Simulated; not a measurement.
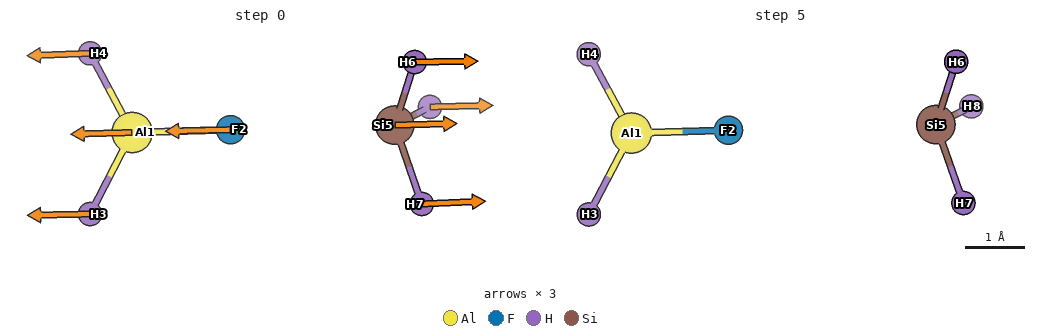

The structure of AlSiH5F (multiplicity 2) before (left) and after (right) a relaxation, at one scale. The orange arrows give the displacements, 3 times their true length.

The picture is a ball-and-stick view, seen at a tilt.

The run was meant to prepare an end point of a later path (reaction) calculation, from a guessed geometry; whether the relaxed structure still is that end point isn't judged here.

These are results of UKS PBE0-D4/6-31G*, not measurements.

Input
```yaml
crystal:
  periodic: [false, false, false]
  atoms:
    - { symbol: Al, position_ang: [-0.000208, 1.9e-05, -0.299395] }
    - { symbol: F, position_ang: [-0.000594, 0.000443, 1.378399] }
    - { symbol: H, position_ang: [1.412658, -7.7e-05, -1.016046] }
    - { symbol: H, position_ang: [-1.41279, -8.1e-05, -1.01661] }
    - { symbol: Si, position_ang: [0.000467, -0.00013, 4.178876] }
    - { symbol: H, position_ang: [-0.767559, -1.19597, 4.645247] }
    - { symbol: H, position_ang: [1.419474, -0.067102, 4.646799] }
    - { symbol: H, position_ang: [-0.651447, 1.2629, 4.644931] }
magnetization:
  spin_polarized: true
  initial_magnetization: 1
basis:
  gaussian: { orbitals: "6-31G*" }
hamiltonian:
  xc: pbe0
  dispersion: d4
relax:
  f_tol: 0.03
  max_steps: 50
output:
  orbitals: {}
```

Command:
```bash
dft run input.yaml --threads 1 --pin off --max-ram 2048MiB --backend cpu --events-out ev --progress --plain --runs-dir out
```

Question: What changed between the two?

Answer: Over 4 accepted moves (5 points after the start) the energy falls by 7.85 kJ/mol. The largest force component goes from 0.69 to 0.0067 eV/Å. The line search rejected the trial step at point 4 of the run, counted from 0. The forces were under the threshold at step 3 (counted from 0), but the run went on from there. F2 moves most after the best rigid fit: 0.38 Å. By element the largest moves are F 0.38 Å, H 0.37 Å, Si 0.36 Å, Al 0.35 Å. Near-neighbour distances that change, for instance: Al1–F2 1.678 → 1.657 Å, Si5–H6 1.496 → 1.491 Å. Cost: 23 s on 1 thread of Arm Neoverse V1, with other jobs on the host, peak memory 0.16 GiB.

Limits of the set-up: the start holds two separate molecules, 2.8 Å apart at their closest, whose relative position is a soft coordinate.
